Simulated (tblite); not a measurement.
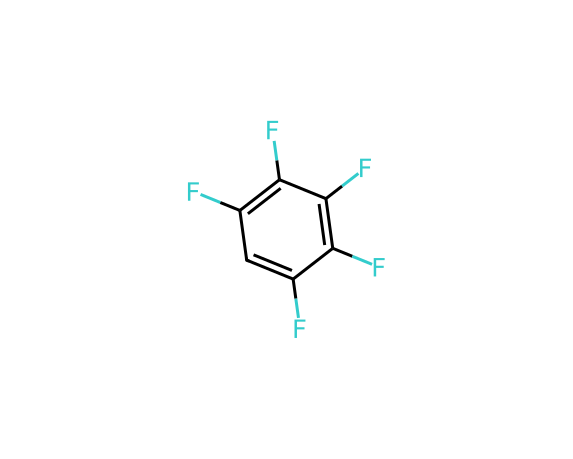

Simulated data, not a measurement (program: tblite).

A structural formula.

Q: Give its SMILES.

A: Fc1cc(F)c(F)c(F)c1F

Q: What is the molecular formula?

A: C6HF5.

Q: An optimisation with GFN2-xTB gave a structure of which point group?

A: C2v.

The GFN2-xTB harmonic vibrations run behind this (12 atoms in its input) needed 0.38 s on 2 threads of AMD EPYC 7R13, with a peak memory of 0.18 GiB. The host was shared, so the time is rough.
